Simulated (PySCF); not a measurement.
## Electronic structure of C4H7OPSSi in real space

Input

```
{"job": {"kind": "nmr", "xc": "PBE0", "basis": "pcSseg-1"}, "charge": 0, "multiplicity": 1}
C     -2.784674     0.991092     0.276890
O     -2.396064    -0.342101     0.044416
C     -1.077300    -0.601833    -0.006265
C     -0.580878    -1.845526    -0.245875
P      1.168084    -2.025249    -0.279423
C      1.487928    -0.371184     0.040186
Si     3.196427     0.410608     0.184887
S      0.103101     0.649197     0.235752
H     -2.418911     1.345618     1.246186
H     -2.408004     1.654228    -0.508907
H     -3.872698     0.993328     0.270616
H     -1.245042    -2.678493    -0.406688
H      3.937184    -0.277377     1.242498
H      3.886951     0.283623    -1.099374
H      2.999481     1.822057     0.519085
```

Run with:

```sh
OMP_NUM_THREADS=1 python probes_run.py task.json out
```

Geometry: GFN2-xTB.

All numbers below come from PySCF, PBE0/pcSseg-1, SCF density, gas phase, non-relativistic.

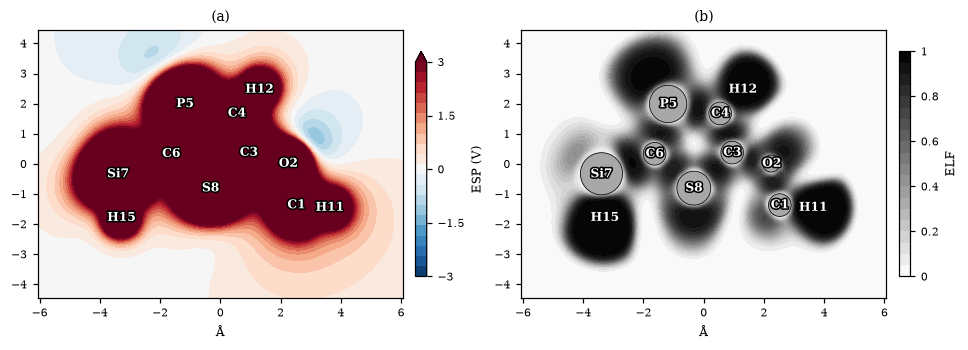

Figure 1. (a) molecular electrostatic potential; (b) electron localisation function on the plane of atoms C4, C3 and S8. Grey discs cover the atomic cores in the ELF map.

What do the fields say about this system?

Answer.
- Atoms in the plane: C, O, P, Si, S and H.
- C–O (1.35 Å): the ELF peaks at about 0.90 between the atoms: a shared but strongly polarised pair.
- C–C (1.36 Å): the ELF peaks at about 0.95 between the atoms; a covalent bond.
- C–P (1.71 Å): the ELF peaks at about 0.90 between the atoms (localised, covalent bonding).
- C–S (1.73 Å): the ELF peaks at about 0.90 between the atoms, as expected for localised, covalent bonding.
- C–Si (1.88 Å): the ELF peaks at about 0.95 between the atoms; localised, covalent bonding.
- The ELF also peaks beside S8, O2 and P5, away from the bonds: lone-pair regions.
- In this plane, outside the dense part of the molecule, the potential is most negative (−1.2 V) near O2.

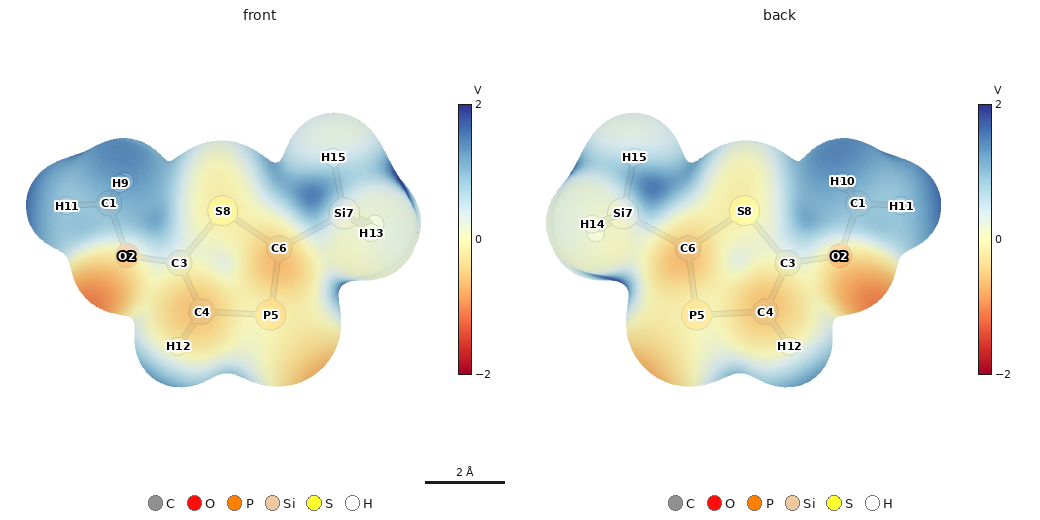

Figure 2. The electrostatic potential painted on the density surface at 0.004 e/bohr³, seen from the front and from behind; red is negative and blue positive.

Describe the electrostatic potential map.

Answer. The most negative region (about −1.0 V) lies over O2, the most positive (about +1.9 V) over Si7. O2 is a likely acceptor of a hydrogen bond.

How polar is the molecule by this calculation?

Answer. Its dipole moment is 2.72 D.

The PBE0/pcSseg-1 NMR shielding run behind this (15 atoms in its input) needed 2 min of wall time on one thread (processor not recorded).
